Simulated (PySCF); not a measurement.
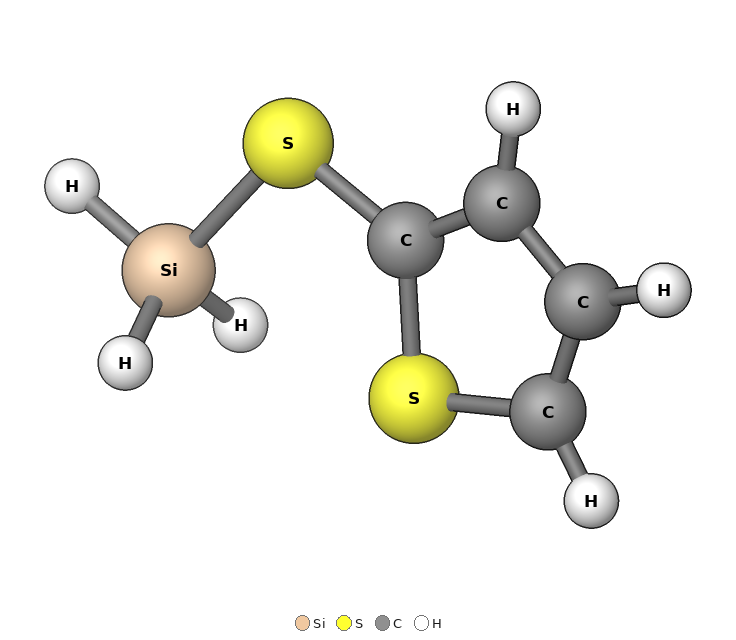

Ball-and-stick drawing of a structure.

The computed structure is the end point of a GFN2-xTB optimisation. No frequency run is at hand to confirm it as a minimum.

Description:

It has 13 atoms: 4 carbon, 6 hydrogen, 2 sulfur and 1 silicon (C₄H₆S₂Si). SMILES: `[SiH3]Sc1cccs1`. Independent rings (smallest set): 1 of 5 members, 1 of them aromatic. Among its groups: Si–H bond. Coordination: 1 Si tetrahedral; 2 S bent; 4 C trigonal planar.

The TDDFT wB97X-D/def2-SVPD run behind this (13 atoms in its input) needed 40 s on one thread (processor not recorded).
